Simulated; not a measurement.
# Run report: MgC18, nudged elastic band (part 3 of 3)

MgC18 (slab, 19 atoms in the cell); DFT PBE, scalar-relativistic, plane waves, PAW, no spin polarisation; cutoff 420 eV, 2×2×1 k-mesh, Gaussian smearing of 0.05 eV. It belongs to a series of runs on one base structure; here: band between the two ends.

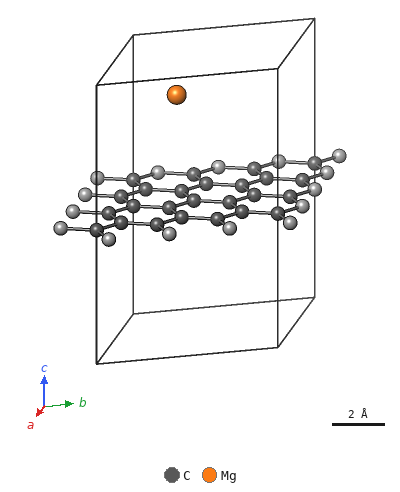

Figure 1. The input geometry (ball-and-stick view of the cell of the calculation, with the vacuum cut short, seen slightly off an axis; neighbours outside the cell are drawn fainter).

### Output, continued
```
--- NEB band (9 images, 1 band iterations, 432 SCF iterations) ---
  forward barrier  = 0.000338 eV
  backward barrier = 0.000338 eV
  lagrangian_above_aufbau_ev (what the smearing adds, to first order; not taken off the barriers): saddle image -0.000281 eV, end points -0.000279 and -0.000279 eV
  climbing image's point = of a kind that is not told: the force calls were inconclusive, a negative curvature could not be distinguished from the path's own, the only one lies far off the path, or fixed occupations may fill a level only in part (lowest curvatures found: -0.36 and -0.00 eV/Å²)
  energies are F+E_penalty+E_count in eV, relative to image 0
  image     s (Å)  Δ vs image 0  max|band force component| (eV/Å)
      0    0.0000      0.000000                                 —
      1    0.3000      0.000027                          1.661e-2
      2    0.6001      0.000137                          1.308e-2
      3    0.9001      0.000267                          9.572e-3
  *   4    1.2001      0.000338                          9.533e-3
      5    1.5001      0.000302                          1.018e-2
      6    1.8002      0.000183                          1.362e-2
      7    2.1002      0.000057                          1.685e-2
      8    2.4002     -0.000000                                 —
  climbing-image geometry (image 4):
  cell:  # Å, volume = 521.3771 Å³
    - [7.398, 0.0, 0.0]
    - [-3.699, 6.406856, 0.0]
    - [0.0, 0.0, 11.0]
  atoms:
    - { symbol: C, position: [-5.299499999999996e-5, 0.000586745, 0.08128958499999998] }
    - { symbol: C, position: [0.22365935999999997, 0.113573445, 0.08127022999999997] }
    - { symbol: C, position: [-5.37750000000059e-5, 0.33391532999999995, 0.08122626499999998] }
    - { symbol: C, position: [0.22365969499999994, 0.4469124399999999, 0.08121863499999997] }
    - { symbol: C, position: [-5.453000000005259e-5, 0.6672540599999999, 0.08126797999999998] }
    - { symbol: C, position: [0.22365909499999995, 0.7802385799999999, 0.08129559499999997] }
    - { symbol: C, position: [0.33327614999999994, 0.000587385, 0.08126665499999998] }
    - { symbol: C, position: [0.55699082, 0.11357401, 0.08124224999999997] }
    - { symbol: C, position: [0.33327292999999997, 0.3339173, 0.08122797999999998] }
    - { symbol: C, position: [0.5569910499999999, 0.4469151749999999, 0.08118518999999998] }
    - { symbol: C, position: [0.3332750899999999, 0.6672462799999999, 0.08125091499999997] }
    - { symbol: C, position: [0.5569864699999999, 0.7802361849999998, 0.08129288499999997] }
    - { symbol: C, position: [0.6666165, 0.0005894399999999999, 0.08129786999999998] }
    - { symbol: C, position: [0.890325045, 0.11357711499999998, 0.08127447999999997] }
    - { symbol: C, position: [0.6666119599999999, 0.33391913999999995, 0.08123602499999998] }
    - { symbol: C, position: [0.89033016, 0.44691264499999994, 0.08117237499999998] }
    - { symbol: C, position: [0.666611305, 0.6672528199999999, 0.08125604499999999] }
    - { symbol: C, position: [0.89032589, 0.780241005, 0.08122424999999997] }
    - { symbol: Mg, position: [0.6564619249999999, 0.3386381299999999, 0.4602321899999999] }
```

### The last band as extended XYZ (Å, eV, eV/Å)
```
19
Lattice="7.3980 0.0000 0.0000 -3.6990 6.4069 0.0000 0.0000 0.0000 11.0000" Properties=species:S:1:pos:R:3:forces:R:3 image=0 energy=-6438.83908
C    -0.0026    0.0037    0.8938    0.0040  -0.0027   0.0012
C     1.2345    0.7276    0.8936   -0.0059   0.0011   0.0024
C    -1.2356    2.1393    0.8934    0.0040   0.0016   0.0059
C     0.0015    2.8633    0.8935   -0.0040  -0.0009  -0.0042
C    -2.4686    4.2750    0.8939    0.0055  -0.0006   0.0031
C    -1.2315    4.9988    0.8950   -0.0030   0.0023  -0.0135
C     2.4634    0.0038    0.8940    0.0044  -0.0053   0.0021
C     3.7005    0.7277    0.8937   -0.0012  -0.0007   0.0060
C     1.2304    2.1394    0.8936    0.0022  -0.0011  -0.0091
C     2.4675    2.8633    0.8925   -0.0030   0.0014   0.0168
C    -0.0026    4.2749    0.8936    0.0010   0.0007   0.0072
C     1.2345    4.9989    0.8934   -0.0015   0.0046   0.0114
C     4.9295    0.0038    0.8945    0.0020  -0.0036  -0.0070
C     6.1665    0.7277    0.8943   -0.0033  -0.0007  -0.0027
C     3.6965    2.1394    0.8936    0.0044   0.0000  -0.0109
C     4.9336    2.8633    0.8933   -0.0034   0.0003   0.0021
C     2.4634    4.2750    0.8940    0.0043   0.0014  -0.0194
C     3.7006    4.9989    0.8935   -0.0065   0.0029   0.0081
Mg    2.3709    2.1696    5.0626    0.0001  -0.0008   0.0004
19
Lattice="7.3980 0.0000 0.0000 -3.6990 6.4069 0.0000 0.0000 0.0000 11.0000" Properties=species:S:1:pos:R:3:forces:R:3 image=1 energy=-6438.83905
C    -0.0026    0.0037    0.8939    0.0032  -0.0028   0.0004
C     1.2345    0.7276    0.8937   -0.0059   0.0024   0.0036
C    -1.2356    2.1393    0.8934    0.0038   0.0012   0.0040
C     0.0015    2.8633    0.8935   -0.0039  -0.0007  -0.0028
C    -2.4686    4.2750    0.8939    0.0057  -0.0012   0.0014
C    -1.2315    4.9989    0.8948   -0.0029   0.0022  -0.0109
C     2.4634    0.0038    0.8940    0.0052  -0.0053   0.0019
C     3.7005    0.7277    0.8937   -0.0021  -0.0017   0.0037
C     1.2304    2.1394    0.8936    0.0028  -0.0010  -0.0075
C     2.4675    2.8633    0.8927   -0.0053   0.0012   0.0141
C    -0.0026    4.2749    0.8937    0.0014   0.0006   0.0063
C     1.2345    4.9989    0.8936   -0.0026   0.0047   0.0085
C     4.9295    0.0038    0.8945    0.0029  -0.0040  -0.0060
C     6.1665    0.7277    0.8942   -0.0029  -0.0005  -0.0016
C     3.6965    2.1394    0.8936    0.0057   0.0001  -0.0107
C     4.9336    2.8633    0.8932   -0.0028   0.0006   0.0032
C     2.4634    4.2750    0.8940    0.0046   0.0016  -0.0166
C     3.7005    4.9989    0.8935   -0.0065   0.0034   0.0084
Mg    2.6791    2.1696    5.0626   -0.0003  -0.0007   0.0005
19
Lattice="7.3980 0.0000 0.0000 -3.6990 6.4069 0.0000 0.0000 0.0000 11.0000" Properties=species:S:1:pos:R:3:forces:R:3 image=2 energy=-6438.83894
C    -0.0026    0.0038    0.8940    0.0027  -0.0026  -0.0004
C     1.2345    0.7276    0.8938   -0.0059   0.0030   0.0041
C    -1.2356    2.1393    0.8934    0.0036   0.0007   0.0021
C     0.0015    2.8633    0.8935   -0.0038  -0.0006  -0.0015
C    -2.4686    4.2750    0.8939    0.0055  -0.0015  -0.0007
C    -1.2315    4.9989    0.8946   -0.0028   0.0023  -0.0082
C     2.4634    0.0038    0.8940    0.0058  -0.0053   0.0016
C     3.7005    0.7277    0.8937   -0.0028  -0.0031   0.0013
C     1.2304    2.1394    0.8936    0.0035  -0.0007  -0.0058
C     2.4675    2.8633    0.8928   -0.0072   0.0012   0.0108
C    -0.0026    4.2749    0.8937    0.0020   0.0007   0.0053
C     1.2345    4.9989    0.8938   -0.0037   0.0045   0.0057
C     4.9295    0.0038    0.8944    0.0032  -0.0043  -0.0051
C     6.1665    0.7277    0.8942   -0.0025  -0.0001  -0.0001
C     3.6965    2.1394    0.8936    0.0061   0.0004  -0.0102
C     4.9335    2.8633    0.8931   -0.0020   0.0009   0.0044
C     2.4634    4.2750    0.8939    0.0048   0.0011  -0.0131
C     3.7005    4.9989    0.8935   -0.0061   0.0037   0.0088
Mg    2.9874    2.1696    5.0626   -0.0004  -0.0004   0.0008
19
Lattice="7.3980 0.0000 0.0000 -3.6990 6.4069 0.0000 0.0000 0.0000 11.0000" Properties=species:S:1:pos:R:3:forces:R:3 image=3 energy=-6438.83881
C    -0.0026    0.0038    0.8941    0.0025  -0.0024  -0.0013
C     1.2345    0.7276    0.8939   -0.0057   0.0030   0.0039
C    -1.2356    2.1393    0.8935    0.0033   0.0004   0.0001
C     0.0015    2.8633    0.8934   -0.0036  -0.0008  -0.0003
C    -2.4686    4.2750    0.8939    0.0049  -0.0013  -0.0034
C    -1.2315    4.9989    0.8944   -0.0027   0.0026  -0.0054
C     2.4634    0.0038    0.8940    0.0059  -0.0051   0.0013
C     3.7005    0.7277    0.8937   -0.0032  -0.0044  -0.0008
C     1.2304    2.1394    0.8935    0.0041  -0.0003  -0.0039
C     2.4675    2.8633    0.8929   -0.0082   0.0011   0.0075
C    -0.0026    4.2749    0.8937    0.0025   0.0009   0.0044
C     1.2345    4.9989    0.8940   -0.0044   0.0043   0.0028
C     4.9295    0.0038    0.8943    0.0030  -0.0044  -0.0042
C     6.1665    0.7277    0.8941   -0.0020   0.0004   0.0015
C     3.6964    2.1394    0.8936    0.0054   0.0008  -0.0096
C     4.9335    2.8633    0.8930   -0.0008   0.0012   0.0060
C     2.4634    4.2750    0.8939    0.0046   0.0004  -0.0091
C     3.7005    4.9989    0.8935   -0.0053   0.0037   0.0091
Mg    3.2956    2.1696    5.0626   -0.0004  -0.0001   0.0012
19
Lattice="7.3980 0.0000 0.0000 -3.6990 6.4069 0.0000 0.0000 0.0000 11.0000" Properties=species:S:1:pos:R:3:forces:R:3 image=4 energy=-6438.83874
C    -0.0026    0.0038    0.8942    0.0024  -0.0022  -0.0022
C     1.2345    0.7276    0.8940   -0.0053   0.0025   0.0030
C    -1.2356    2.1393    0.8935    0.0030   0.0001  -0.0020
C     0.0015    2.8633    0.8934   -0.0034  -0.0009   0.0006
C    -2.4686    4.2750    0.8939    0.0043  -0.0008  -0.0065
C    -1.2315    4.9989    0.8943   -0.0028   0.0027  -0.0027
C     2.4634    0.0038    0.8939    0.0056  -0.0047   0.0010
C     3.7005    0.7277    0.8937   -0.0036  -0.0051  -0.0020
C     1.2304    2.1394    0.8935    0.0043   0.0002  -0.0019
C     2.4675    2.8633    0.8930   -0.0081   0.0007   0.0043
C    -0.0026    4.2750    0.8938    0.0030   0.0010   0.0038
C     1.2345    4.9989    0.8942   -0.0046   0.0038  -0.0002
C     4.9294    0.0038    0.8943    0.0026  -0.0044  -0.0031
C     6.1665    0.7277    0.8940   -0.0015   0.0007   0.0032
C     3.6964    2.1394    0.8936    0.0040   0.0011  -0.0090
C     4.9335    2.8633    0.8929    0.0002   0.0014   0.0079
C     2.4634    4.2750    0.8938    0.0041  -0.0001  -0.0051
C     3.7005    4.9989    0.8935   -0.0041   0.0037   0.0095
Mg    3.6039    2.1696    5.0626   -0.0001   0.0002   0.0014
19
Lattice="7.3980 0.0000 0.0000 -3.6990 6.4069 0.0000 0.0000 0.0000 11.0000" Properties=species:S:1:pos:R:3:forces:R:3 image=5 energy=-6438.83878
C    -0.0026    0.0038    0.8943    0.0023  -0.0023  -0.0033
C     1.2345    0.7277    0.8941   -0.0047   0.0017   0.0016
C    -1.2355    2.1393    0.8935    0.0030   0.0001  -0.0042
C     0.0015    2.8633    0.8934   -0.0032  -0.0009   0.0012
C    -2.4686    4.2750    0.8940    0.0038   0.0001  -0.0101
C    -1.2315    4.9989    0.8941   -0.0032   0.0028   0.0000
C     2.4634    0.0038    0.8939    0.0050  -0.0041   0.0008
C     3.7005    0.7276    0.8937   -0.0040  -0.0048  -0.0021
C     1.2304    2.1394    0.8935    0.0042   0.0007   0.0001
C     2.4675    2.8633    0.8932   -0.0073   0.0003   0.0017
C    -0.0026    4.2750    0.8938    0.0034   0.0009   0.0034
C     1.2345    4.9989    0.8944   -0.0044   0.0032  -0.0034
C     4.9294    0.0038    0.8942    0.0024  -0.0044  -0.0019
C     6.1665    0.7277    0.8939   -0.0012   0.0009   0.0047
C     3.6964    2.1394    0.8936    0.0024   0.0009  -0.0087
C     4.9335    2.8633    0.8928    0.0008   0.0015   0.0102
C     2.4634    4.2750    0.8938    0.0032  -0.0003  -0.0013
C     3.7005    4.9989    0.8935   -0.0029   0.0037   0.0099
Mg    3.9121    2.1696    5.0626    0.0003   0.0001   0.0013
19
Lattice="7.3980 0.0000 0.0000 -3.6990 6.4069 0.0000 0.0000 0.0000 11.0000" Properties=species:S:1:pos:R:3:forces:R:3 image=6 energy=-6438.83890
C    -0.0025    0.0038    0.8944    0.0023  -0.0026  -0.0044
C     1.2345    0.7277    0.8942   -0.0041   0.0008   0.0001
C    -1.2355    2.1394    0.8935    0.0033   0.0000  -0.0065
C     0.0015    2.8633    0.8933   -0.0031  -0.0006   0.0017
C    -2.4686    4.2750    0.8940    0.0036   0.0010  -0.0136
C    -1.2315    4.9989    0.8939   -0.0041   0.0028   0.0027
C     2.4634    0.0038    0.8939    0.0043  -0.0036   0.0008
C     3.7005    0.7276    0.8936   -0.0044  -0.0034  -0.0012
C     1.2304    2.1393    0.8935    0.0040   0.0011   0.0021
C     2.4675    2.8633    0.8933   -0.0062  -0.0002  -0.0006
C    -0.0026    4.2750    0.8938    0.0040   0.0005   0.0032
C     1.2345    4.9989    0.8946   -0.0039   0.0027  -0.0067
C     4.9294    0.0038    0.8942    0.0027  -0.0045  -0.0006
C     6.1665    0.7277    0.8939   -0.0011   0.0007   0.0058
C     3.6964    2.1394    0.8936    0.0014   0.0004  -0.0087
C     4.9335    2.8633    0.8927    0.0005   0.0014   0.0126
C     2.4634    4.2750    0.8937    0.0023  -0.0002   0.0020
C     3.7005    4.9989    0.8935   -0.0020   0.0039   0.0104
Mg    4.2204    2.1696    5.0626    0.0005  -0.0002   0.0009
19
Lattice="7.3980 0.0000 0.0000 -3.6990 6.4069 0.0000 0.0000 0.0000 11.0000" Properties=species:S:1:pos:R:3:forces:R:3 image=7 energy=-6438.83902
C    -0.0025    0.0038    0.8944    0.0022  -0.0031  -0.0056
C     1.2345    0.7277    0.8942   -0.0036  -0.0002  -0.0014
C    -1.2355    2.1394    0.8936    0.0039   0.0000  -0.0088
C     0.0015    2.8633    0.8933   -0.0033  -0.0003   0.0020
C    -2.4686    4.2750    0.8940    0.0039   0.0016  -0.0168
C    -1.2315    4.9989    0.8937   -0.0052   0.0029   0.0054
C     2.4634    0.0037    0.8939    0.0039  -0.0032   0.0010
C     3.7005    0.7276    0.8936   -0.0052  -0.0013   0.0005
C     1.2304    2.1393    0.8934    0.0040   0.0015   0.0041
C     2.4675    2.8633    0.8934   -0.0050  -0.0006  -0.0024
C    -0.0026    4.2750    0.8939    0.0048   0.0000   0.0032
C     1.2345    4.9988    0.8948   -0.0034   0.0023  -0.0100
C     4.9294    0.0038    0.8941    0.0034  -0.0049   0.0008
C     6.1665    0.7277    0.8938   -0.0011   0.0002   0.0062
C     3.6964    2.1394    0.8936    0.0012  -0.0003  -0.0089
C     4.9335    2.8633    0.8926   -0.0009   0.0013   0.0150
C     2.4634    4.2750    0.8937    0.0014   0.0002   0.0049
C     3.7005    4.9989    0.8934   -0.0015   0.0043   0.0109
Mg    4.5286    2.1696    5.0626    0.0004  -0.0005   0.0005
19
Lattice="7.3980 0.0000 0.0000 -3.6990 6.4069 0.0000 0.0000 0.0000 11.0000" Properties=species:S:1:pos:R:3:forces:R:3 image=8 energy=-6438.83908
C    -0.0025    0.0038    0.8945    0.0020  -0.0036  -0.0070
C     1.2345    0.7277    0.8943   -0.0033  -0.0007  -0.0027
C    -1.2355    2.1394    0.8936    0.0044   0.0000  -0.0109
C     0.0016    2.8633    0.8933   -0.0034   0.0003   0.0021
C    -2.4686    4.2750    0.8940    0.0043   0.0014  -0.0194
C    -1.2314    4.9989    0.8935   -0.0065   0.0029   0.0081
C     2.4634    0.0037    0.8938    0.0040  -0.0027   0.0012
C     3.7005    0.7276    0.8936   -0.0059   0.0011   0.0024
C     1.2304    2.1393    0.8934    0.0040   0.0016   0.0059
C     2.4675    2.8633    0.8935   -0.0040  -0.0009  -0.0042
C    -0.0026    4.2750    0.8939    0.0055  -0.0006   0.0031
C     1.2345    4.9988    0.8950   -0.0029   0.0023  -0.0135
C     4.9294    0.0038    0.8940    0.0044  -0.0053   0.0021
C     6.1665    0.7277    0.8937   -0.0012  -0.0006   0.0060
C     3.6964    2.1394    0.8936    0.0022  -0.0011  -0.0091
C     4.9335    2.8633    0.8925   -0.0030   0.0014   0.0168
C     2.4634    4.2749    0.8936    0.0010   0.0007   0.0072
C     3.7005    4.9989    0.8934   -0.0015   0.0046   0.0114
Mg    4.8369    2.1696    5.0626    0.0001  -0.0008   0.0004
```

The run was set up as follows.

### Input
```yaml
crystal:
  lattice:
    - [7.398, 0.0, 0.0]
    - [-3.699, 6.406856, 0.0]
    - [0.0, 0.0, 11.0]
  atoms:
    - { symbol: C, position: [-6.001e-05, 0.00058469, 0.08125837] }
    - { symbol: C, position: [0.22365847, 0.11357034, 0.081238] }
    - { symbol: C, position: [-5.947e-05, 0.33391349, 0.08121822] }
    - { symbol: C, position: [0.22365392, 0.44691497, 0.08123145] }
    - { symbol: C, position: [-5.741e-05, 0.66724752, 0.08126285] }
    - { symbol: C, position: [0.22365301, 0.78023376, 0.08136423] }
    - { symbol: C, position: [0.33327898, 0.00059008, 0.08127494] }
    - { symbol: C, position: [0.55698984, 0.11357768, 0.0812465] }
    - { symbol: C, position: [0.333272, 0.33392111, 0.08123774] }
    - { symbol: C, position: [0.55699485, 0.44691538, 0.08113893] }
    - { symbol: C, position: [0.33327426, 0.66724504, 0.08123898] }
    - { symbol: C, position: [0.5569866, 0.78023861, 0.08122154] }
    - { symbol: C, position: [0.66662069, 0.0005888, 0.0813208] }
    - { symbol: C, position: [0.89032692, 0.11357655, 0.08130246] }
    - { symbol: C, position: [0.66661859, 0.33391717, 0.08123431] }
    - { symbol: C, position: [0.89033214, 0.44690991, 0.08120582] }
    - { symbol: C, position: [0.66661502, 0.6672606, 0.08127311] }
    - { symbol: C, position: [0.89033185, 0.7802434, 0.08122696] }
    - { symbol: Mg, position: [0.48979526, 0.33863813, 0.46023219] }
basis:
  ecutwfc: 420.0
kpoints:
  mp_grid: { grid: [2, 2, 1] }
hamiltonian:
  xc: pbe
scf:
  occupations: { method: gaussian, width: 0.05 }
  lower_state_search: "off"
neb:
  images: 7
  f_tol: 0.05
  initial_path: linear
  max_iterations: 34
  optimiser: fire
  final_atoms:
    - { symbol: C, position: [-4.598e-05, 0.0005888, 0.0813208] }
    - { symbol: C, position: [0.22366025, 0.11357655, 0.08130246] }
    - { symbol: C, position: [-4.808e-05, 0.33391717, 0.08123431] }
    - { symbol: C, position: [0.22366547, 0.44690991, 0.08120582] }
    - { symbol: C, position: [-5.165e-05, 0.6672606, 0.08127311] }
    - { symbol: C, position: [0.22366518, 0.7802434, 0.08122696] }
    - { symbol: C, position: [0.33327332, 0.00058469, 0.08125837] }
    - { symbol: C, position: [0.5569918, 0.11357034, 0.081238] }
    - { symbol: C, position: [0.33327386, 0.33391349, 0.08121822] }
    - { symbol: C, position: [0.55698725, 0.44691497, 0.08123145] }
    - { symbol: C, position: [0.33327592, 0.66724752, 0.08126285] }
    - { symbol: C, position: [0.55698634, 0.78023376, 0.08136423] }
    - { symbol: C, position: [0.66661231, 0.00059008, 0.08127494] }
    - { symbol: C, position: [0.89032317, 0.11357768, 0.0812465] }
    - { symbol: C, position: [0.66660533, 0.33392111, 0.08123774] }
    - { symbol: C, position: [0.89032818, 0.44691538, 0.08113893] }
    - { symbol: C, position: [0.66660759, 0.66724504, 0.08123898] }
    - { symbol: C, position: [0.89031993, 0.78023861, 0.08122154] }
    - { symbol: Mg, position: [0.82312859, 0.33863813, 0.46023219] }
  order_check: true
```

Run as:
```bash
dft run input.yaml --threads 1 --pin off --max-ram 3072MiB --backend cpu --events-out ev --progress --plain --runs-dir out
```

### Results in brief

| quantity | value |
| --- | --- |
| outcome | converged |
| highest image above the start | 0.000 eV |
| highest image above the end | 0.000 eV |
| electrons treated | 82 |
| hardware | 1 thread of Arm Neoverse V2, 24 GiB of memory available, shared host |
| wall time | 5.3 min |
| peak memory | 1 GiB |

### Remarks

The k-point mesh may be coarse for a cell of this size, so the results may not be converged.
